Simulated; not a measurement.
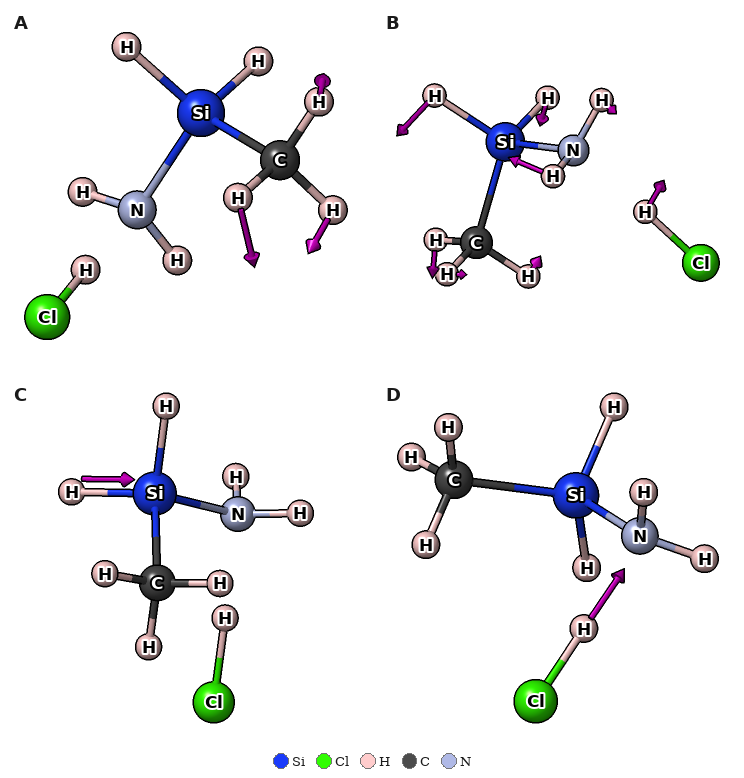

4 normal modes of one molecule or complex, as arrows. Harmonic vibrations computed with RKS PBE0-D4/def2-TZVP at a stationary point of the same level.

> Match the panels to the wavenumbers 913 cm⁻¹, 1451 cm⁻¹, 2062 cm⁻¹, 2238 cm⁻¹.

A: 1451 cm⁻¹, H–C–H bending
B: 913 cm⁻¹, angle bending
C: 2238 cm⁻¹, Si–H stretching
D: 2062 cm⁻¹, Cl–H stretching

The PBE0-D4/def2-TZVP vibrational analysis behind this (12 atoms in its input) needed 2.2 min on 4 threads of Arm Neoverse V1. The host was shared, and the program was a development build.
